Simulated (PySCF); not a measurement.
# Geometry relaxation, with input and output: C₃H₁₂InN

The run: geometry relaxation of C₃H₁₂InN (In(NH3)Me3). Method and program: PBE0-D3(BJ)/def2-SVP geometry optimisation, gas phase (PySCF 2.14.0).

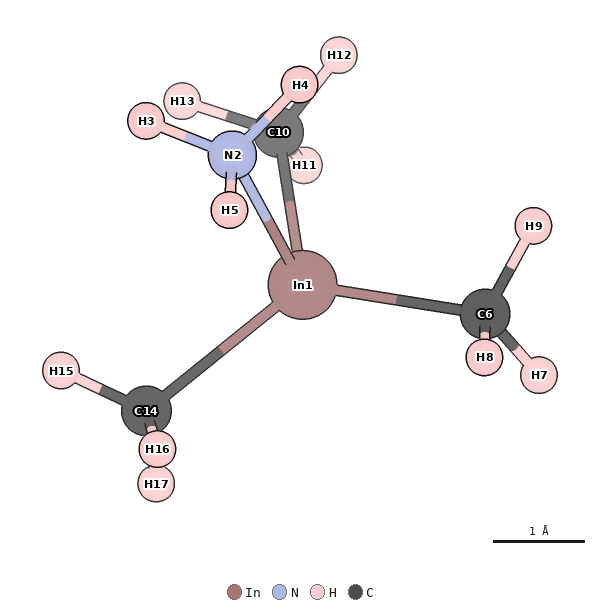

Fig. 1: The starting structure (ball-and-stick view, seen at a tilt; atoms are numbered from 1 in the order of the input). Sticks mark near contacts. Bond lengths as drawn: C–H 1.04 to 1.13 Å, C–In 2.17 to 2.33 Å, H–N 1.02 to 1.10 Å and In–N 2.46 Å.

The input
```
{"job": {"xc": "PBE0", "basis": "def2-SVP", "d3": "d3bj", "grid": 1, "maxiter": 30, "shake": 0.03, "kind": "geom"}, "charge": 0, "multiplicity": 1}
In     0.003140    -0.089710    -0.499550
N      0.195670     0.008690     1.948420
H     -0.751870     0.099590     2.381190
H      0.900890     0.792300     2.260680
H      0.626760    -0.870820     2.220000
C      2.122590    -0.015740    -0.940090
H      2.355290    -0.097300    -2.002540
H      2.662680    -0.865910    -0.470050
H      2.589440     0.901020    -0.503250
C     -1.148680     1.927200    -0.617940
H     -1.398890     2.167960    -1.657420
H     -0.507540     2.740840    -0.225320
H     -2.161800     1.930460    -0.121490
C     -1.264050    -1.914900    -0.426360
H     -2.135380    -1.828160     0.142540
H     -0.618020    -2.674390     0.023650
H     -1.498780    -2.211720    -1.452210
```

The first line tells a small driver script what to run in PySCF; the rest is the geometry in Å.

Hardware: 1 CPU thread, shared host.

Command:
```bash
OMP_NUM_THREADS=1 python <driver script> task.json out
```

What the program printed
```
step   0  E = -366.06702412  max force = 0.047264
step   1  E = -366.08205064  max force = 0.009237
step   2  E = -366.08326235  max force = 0.004746
step   3  E = -366.08363917  max force = 0.001743
step   4  E = -366.08370874  max force = 0.000877
step   5  E = -366.08376472  max force = 0.000531
step   6  E = -366.08378859  max force = 0.000457
step   7  E = -366.08380386  max force = 0.000279
step   8  E = -366.08380760  max force = 0.000184
optimisation converged
```

Trajectory as extended XYZ (Å, eV, eV/Å), 9 frames, from step=0 to step=8
```
17
Properties=species:S:1:pos:R:3:forces:R:3 step=0 energy=-9961.19110
In    0.0031   -0.0897   -0.4995   -1.3589   1.0111   0.2668
N     0.1957    0.0087    1.9484    1.1958   1.8505   0.5018
H    -0.7519    0.0996    2.3812    1.2513   0.0917  -0.2507
H     0.9009    0.7923    2.2607   -2.1913  -1.8507  -0.5967
H     0.6268   -0.8708    2.2200   -0.1626  -0.1463   0.2345
C     2.1226   -0.0157   -0.9401    0.6550  -0.1820   0.8535
H     2.3553   -0.0973   -2.0025   -0.0091   0.2534  -0.3617
H     2.6627   -0.8659   -0.4701   -0.2337   0.1062  -0.0426
H     2.5894    0.9010   -0.5032   -0.2965  -0.2852  -0.4435
C    -1.1487    1.9272   -0.6179   -0.2010  -0.7736   0.2711
H    -1.3989    2.1680   -1.6574    0.2367   0.0455  -0.3393
H    -0.5075    2.7408   -0.2253   -0.2589  -0.1044   0.0017
H    -2.1618    1.9305   -0.1215    0.9067  -0.1113   0.0350
C    -1.2640   -1.9149   -0.4264    2.4304   0.3041  -1.1104
H    -2.1354   -1.8282    0.1425   -1.8416   0.3689   1.1093
H    -0.6180   -2.6744    0.0237    0.0134  -0.4000   0.0071
H    -1.4988   -2.2117   -1.4522   -0.1357  -0.1778  -0.1360
17
Properties=species:S:1:pos:R:3:forces:R:3 step=1 energy=-9961.60000
In   -0.0264   -0.0520   -0.4894   -0.1793   0.0290   0.1484
N     0.1882    0.0372    1.9379    0.2205  -0.4022  -0.3399
H    -0.7178    0.1447    2.3812   -0.1018   0.0351   0.1246
H     0.8046    0.7775    2.2454    0.0878   0.3313   0.1367
H     0.6043   -0.8409    2.2455   -0.1221  -0.0121   0.0893
C     2.1027    0.0075   -0.9393    0.1919  -0.3293   0.1643
H     2.3113   -0.0450   -2.0186   -0.0451   0.0899  -0.0190
H     2.6330   -0.8437   -0.4757   -0.0445   0.0291  -0.0402
H     2.5549    0.9267   -0.5373   -0.0218   0.0887  -0.0835
C    -1.0955    1.8250   -0.6049   -0.1790   0.2008  -0.2649
H    -1.3278    2.0683   -1.6567    0.0723   0.0578   0.0629
H    -0.4754    2.6395   -0.2003   -0.0776   0.0915   0.0028
H    -2.0618    1.7983   -0.0769    0.0529   0.0042   0.0983
C    -1.2408   -1.8657   -0.4385    0.4750  -0.0570  -0.0508
H    -2.1604   -1.7431    0.1510   -0.0352   0.0248  -0.0384
H    -0.6262   -2.6682    0.0019   -0.1649  -0.1105  -0.0092
H    -1.4954   -2.1665   -1.4650   -0.1292  -0.0710   0.0186
17
Properties=species:S:1:pos:R:3:forces:R:3 step=2 energy=-9961.63297
In   -0.0253   -0.0464   -0.4834   -0.2441   0.2284   0.0985
N     0.2033    0.0361    1.9444    0.1107  -0.2061  -0.2116
H    -0.7008    0.1485    2.3938   -0.0994   0.0205   0.0664
H     0.8094    0.7885    2.2557    0.0687   0.1458   0.0642
H     0.6097   -0.8407    2.2680   -0.0335   0.0118   0.0597
C     2.1126   -0.0153   -0.9308    0.0383  -0.1412   0.0482
H     2.3068   -0.0603   -2.0140   -0.0364   0.0289   0.0039
H     2.6372   -0.8691   -0.4712   -0.0179   0.0036  -0.0132
H     2.5674    0.9096   -0.5454    0.0108   0.0522  -0.0212
C    -1.1203    1.8606   -0.6135    0.1041  -0.1031  -0.1583
H    -1.3484    2.1090   -1.6638    0.0208  -0.0081   0.0322
H    -0.5190    2.6887   -0.2073    0.0022   0.0266   0.0214
H    -2.0789    1.8241   -0.0760   -0.0376  -0.0257   0.0632
C    -1.2180   -1.8840   -0.4484    0.2029  -0.0116  -0.0123
H    -2.1465   -1.7530    0.1327    0.0591  -0.0060  -0.0674
H    -0.6322   -2.7084   -0.0089   -0.0767  -0.0157   0.0156
H    -1.4858   -2.1887   -1.4718   -0.0719  -0.0002   0.0106
17
Properties=species:S:1:pos:R:3:forces:R:3 step=3 energy=-9961.64322
In   -0.0312   -0.0309   -0.4753   -0.0490   0.0398   0.0665
N     0.2131    0.0430    1.9475    0.0190   0.0615   0.0016
H    -0.6918    0.1598    2.4025    0.0117   0.0007  -0.0169
H     0.8141    0.8069    2.2609   -0.0393  -0.0896  -0.0294
H     0.6139   -0.8302    2.2870    0.0257   0.0151   0.0320
C     2.1084   -0.0283   -0.9225   -0.0244   0.0235  -0.0074
H     2.2851   -0.0685   -2.0089   -0.0078  -0.0154  -0.0002
H     2.6256   -0.8878   -0.4687    0.0088  -0.0066  -0.0005
H     2.5726    0.8990   -0.5504    0.0226  -0.0139   0.0059
C    -1.1268    1.8592   -0.6152    0.0464   0.0202  -0.0128
H    -1.3528    2.1075   -1.6643   -0.0277  -0.0124  -0.0004
H    -0.5382    2.6962   -0.2056    0.0060  -0.0129   0.0053
H    -2.0821    1.8096   -0.0693   -0.0199  -0.0031  -0.0177
C    -1.1972   -1.8821   -0.4611    0.0191  -0.0350  -0.0306
H    -2.1309   -1.7491    0.1101    0.0246  -0.0150  -0.0165
H    -0.6340   -2.7219   -0.0228   -0.0035   0.0176   0.0221
H    -1.4761   -2.1828   -1.4836   -0.0122   0.0256  -0.0012
17
Properties=species:S:1:pos:R:3:forces:R:3 step=4 energy=-9961.64511
In   -0.0341   -0.0245   -0.4691   -0.0107   0.0169   0.0451
N     0.2170    0.0464    1.9505   -0.0398  -0.0134   0.0035
H    -0.6873    0.1648    2.4065    0.0086  -0.0014  -0.0143
H     0.8163    0.8095    2.2613    0.0223   0.0042  -0.0054
H     0.6196   -0.8234    2.2970    0.0150   0.0068   0.0108
C     2.1055   -0.0338   -0.9188   -0.0232   0.0369  -0.0107
H     2.2755   -0.0768   -2.0061   -0.0001  -0.0134  -0.0018
H     2.6179   -0.8976   -0.4675    0.0036  -0.0076   0.0014
H     2.5807    0.8894   -0.5502    0.0174  -0.0163   0.0036
C    -1.1331    1.8620   -0.6155    0.0220   0.0169   0.0111
H    -1.3604    2.1066   -1.6650   -0.0149  -0.0102  -0.0060
H    -0.5480    2.7014   -0.2057    0.0013  -0.0110  -0.0016
H    -2.0897    1.8095   -0.0714   -0.0052   0.0006  -0.0174
C    -1.1888   -1.8814   -0.4667   -0.0145  -0.0274  -0.0295
H    -2.1247   -1.7547    0.1008   -0.0018  -0.0088   0.0050
H    -0.6273   -2.7220   -0.0286    0.0122   0.0128   0.0078
H    -1.4674   -2.1758   -1.4912    0.0077   0.0145  -0.0016
17
Properties=species:S:1:pos:R:3:forces:R:3 step=5 energy=-9961.64664
In   -0.0388   -0.0171   -0.4589    0.0106  -0.0115   0.0169
N     0.2204    0.0520    1.9568   -0.0072  -0.0118   0.0197
H    -0.6828    0.1724    2.4138    0.0009   0.0028   0.0014
H     0.8208    0.8168    2.2619    0.0040   0.0137  -0.0110
H     0.6268   -0.8133    2.3110   -0.0021  -0.0008  -0.0085
C     2.0997   -0.0390   -0.9148   -0.0059   0.0146  -0.0070
H     2.2619   -0.0874   -2.0032    0.0040  -0.0020  -0.0010
H     2.6048   -0.9094   -0.4672   -0.0049  -0.0046   0.0012
H     2.5926    0.8763   -0.5498    0.0048  -0.0054  -0.0023
C    -1.1401    1.8657   -0.6147   -0.0110   0.0041   0.0129
H    -1.3680    2.1026   -1.6659    0.0081  -0.0041  -0.0054
H    -0.5583    2.7076   -0.2064   -0.0033   0.0018  -0.0065
H    -2.0997    1.8123   -0.0756    0.0056   0.0043  -0.0020
C    -1.1804   -1.8825   -0.4746   -0.0273   0.0024  -0.0083
H    -2.1198   -1.7695    0.0894   -0.0142  -0.0019   0.0129
H    -0.6142   -2.7207   -0.0384    0.0178   0.0012  -0.0105
H    -1.4534   -2.1671   -1.5032    0.0201  -0.0028  -0.0024
17
Properties=species:S:1:pos:R:3:forces:R:3 step=6 energy=-9961.64729
In   -0.0420   -0.0144   -0.4519    0.0084  -0.0080   0.0022
N     0.2210    0.0563    1.9623   -0.0060  -0.0141   0.0145
H    -0.6813    0.1785    2.4207    0.0017   0.0024   0.0054
H     0.8219    0.8230    2.2612    0.0043   0.0194  -0.0068
H     0.6296   -0.8067    2.3195   -0.0062  -0.0021  -0.0105
C     2.0953   -0.0417   -0.9134    0.0048  -0.0047  -0.0029
H     2.2534   -0.0931   -2.0024    0.0023   0.0035  -0.0003
H     2.5955   -0.9163   -0.4678   -0.0051  -0.0008   0.0005
H     2.5982    0.8688   -0.5506   -0.0020   0.0015  -0.0027
C    -1.1435    1.8679   -0.6133   -0.0159  -0.0057   0.0081
H    -1.3694    2.0989   -1.6664    0.0125  -0.0009  -0.0034
H    -0.5629    2.7118   -0.2080   -0.0024   0.0062  -0.0054
H    -2.1048    1.8167   -0.0773    0.0063   0.0044   0.0040
C    -1.1762   -1.8844   -0.4789   -0.0235   0.0119   0.0090
H    -2.1180   -1.7825    0.0835   -0.0050  -0.0024   0.0037
H    -0.6033   -2.7197   -0.0462    0.0112  -0.0033  -0.0124
H    -1.4422   -2.1636   -1.5106    0.0146  -0.0072  -0.0028
17
Properties=species:S:1:pos:R:3:forces:R:3 step=7 energy=-9961.64770
In   -0.0451   -0.0132   -0.4457    0.0015  -0.0024  -0.0063
N     0.2202    0.0612    1.9677   -0.0035  -0.0029   0.0046
H    -0.6805    0.1855    2.4284    0.0006   0.0013   0.0061
H     0.8216    0.8306    2.2591    0.0010   0.0069  -0.0038
H     0.6307   -0.8000    2.3266   -0.0024  -0.0009  -0.0054
C     2.0911   -0.0442   -0.9127    0.0077  -0.0143   0.0008
H     2.2461   -0.0971   -2.0021   -0.0005   0.0047   0.0006
H     2.5878   -0.9218   -0.4687   -0.0015   0.0022  -0.0004
H     2.6006    0.8632   -0.5516   -0.0050   0.0042  -0.0005
C    -1.1456    1.8695   -0.6118   -0.0084  -0.0063   0.0025
H    -1.3680    2.0947   -1.6669    0.0067   0.0009  -0.0008
H    -0.5654    2.7154   -0.2102   -0.0001   0.0042  -0.0026
H    -2.1080    1.8220   -0.0777    0.0026   0.0026   0.0038
C    -1.1729   -1.8872   -0.4820   -0.0073   0.0108   0.0140
H    -2.1171   -1.7967    0.0787    0.0027  -0.0030  -0.0040
H    -0.5927   -2.7199   -0.0539    0.0021  -0.0037  -0.0064
H    -1.4312   -2.1626   -1.5168    0.0038  -0.0044  -0.0020
17
Properties=species:S:1:pos:R:3:forces:R:3 step=8 energy=-9961.64780
In   -0.0464   -0.0138   -0.4441   -0.0029   0.0007  -0.0051
N     0.2192    0.0638    1.9692   -0.0053   0.0023  -0.0001
H    -0.6805    0.1888    2.4317    0.0017   0.0004   0.0035
H     0.8210    0.8344    2.2571    0.0007  -0.0001  -0.0019
H     0.6305   -0.7969    2.3282    0.0010   0.0004  -0.0012
C     2.0896   -0.0452   -0.9124    0.0042  -0.0095   0.0019
H     2.2439   -0.0976   -2.0019   -0.0009   0.0026   0.0003
H     2.5863   -0.9228   -0.4687    0.0010   0.0018  -0.0006
H     2.5989    0.8624   -0.5516   -0.0031   0.0027   0.0009
C    -1.1458    1.8695   -0.6114   -0.0005  -0.0024  -0.0002
H    -1.3665    2.0930   -1.6673    0.0005   0.0007   0.0003
H    -0.5649    2.7160   -0.2118    0.0010   0.0006  -0.0008
H    -2.1083    1.8245   -0.0775    0.0002   0.0008   0.0011
C    -1.1720   -1.8890   -0.4824    0.0024   0.0035   0.0071
H    -2.1170   -1.8028    0.0773    0.0021  -0.0021  -0.0034
H    -0.5891   -2.7210   -0.0562   -0.0012  -0.0016  -0.0011
H    -1.4273   -2.1638   -1.5181   -0.0010  -0.0007  -0.0008
```

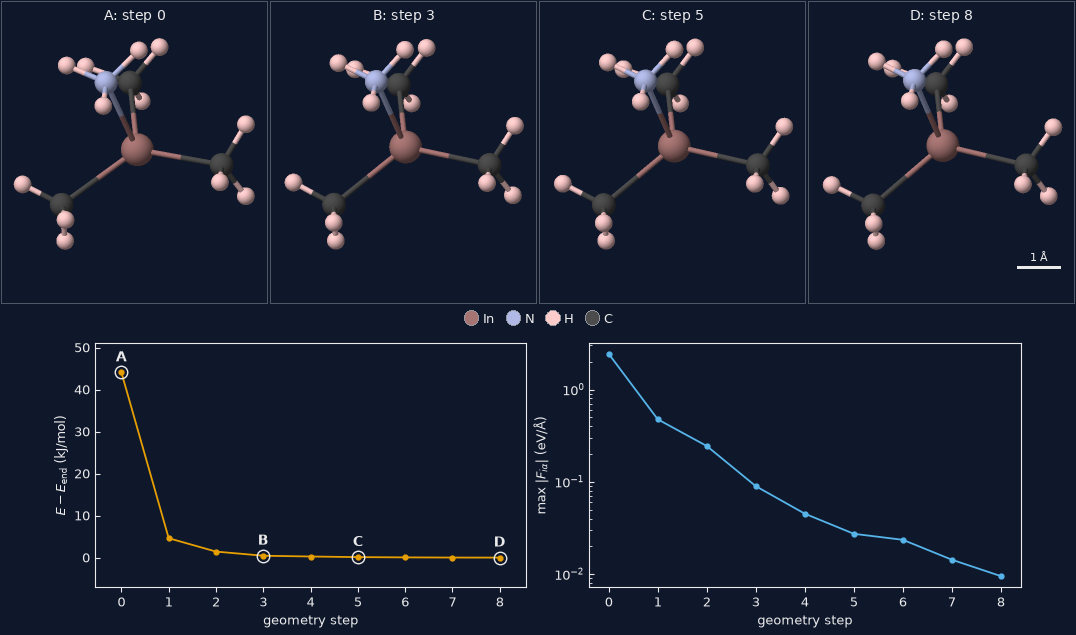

Fig. 2: Frames of the relaxation (ball-and-stick view, seen at a tilt) above the curves, on which the letters mark them (steps are counted from 0).

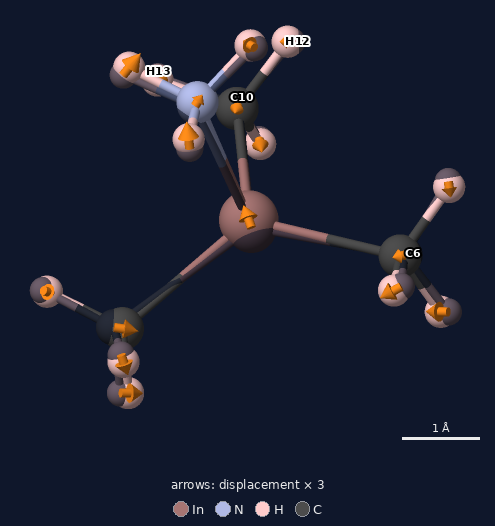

Fig. 3: Start (faint) and end (solid) with the displacements as orange arrows, magnified 3 times (ball-and-stick view, seen at a tilt). The two geometries are laid on each other by the best rigid fit. The largest moves after the best rigid fit, 0.13 Å, are those of H3, H5 and H13. By element the largest moves are H 0.13 Å, In 0.11 Å, C 0.11 Å, N 0.06 Å. Distances before and after: In1–C10 2.326 → 2.187 Å, N2–H4 1.099 → 1.019 Å, C14–H15 1.044 → 1.102 Å, In1–C14 2.223 → 2.187 Å. Among the angles that change: In1–C14–H16 104.3° → 111.6°, C6–In1–C14 126.3° → 119.1°, H3–N2–H4 113.7° → 107.5°. Over 8 geometry steps the energy falls by 44.1 kJ/mol. The largest force component goes from 2.4 to 0.0095 eV/Å. (Atoms are counted from 1 in the order of the input.)

Key numbers

```csv
quantity,value
outcome,converged
total energy,−366.083808 hartree
dipole moment,4.46 D
point group,C1
wall time,90 s
peak memory,0.62 GiB
```

Hardware used: one thread of Intel Xeon Platinum 8488C. The machine was shared with other jobs.
